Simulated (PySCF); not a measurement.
InCl2(CN) (CCl₂InN).

Level of theory: B3LYP/def2-SVP (PySCF), at a geometry from GFN2-xTB. Core potentials replace the inner electrons of In; spin–orbit coupling isn't included. No frequency check shows the geometry to be a minimum. A basis without diffuse functions makes polarisabilities too small. GFN2-xTB bond lengths at metals and heavier atoms can be off by up to 0.1 Å and shapes distorted, which carries into these values.

Geometry (Å), atoms numbered from 1:

```
In1      0.0316    0.0017    0.0000
Cl2     -1.0939   -1.9947    0.0000
Cl3     -1.1648    1.9567    0.0000
C4       2.2201    0.0359    0.0000
N5       3.3612    0.0498    0.0000
```

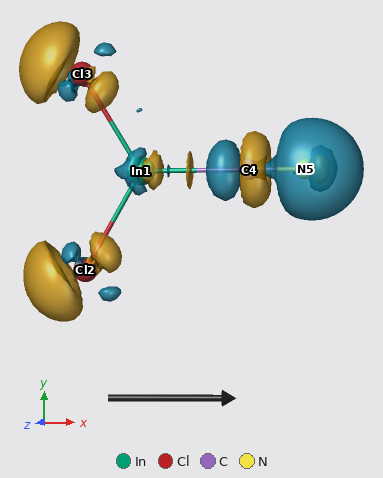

Change of the electron density in a uniform field of 0.26 V/Å along +x (arrow), surfaces at ±0.003 e/Å³ (yellow: gain, teal: loss).

The field was applied in both directions; the picture shows the one opposite to the script's first.

What dipole is induced, and what polarisability does it imply?

Answer. The induced dipole is 0.95 D (along the field); α along this axis, from the fields in both directions, is 74 bohr³ (11.0 Å³).

Cost of the run: 24 s on 1 thread of Arm Neoverse V1, on a shared host, peak memory 0.43 GiB.
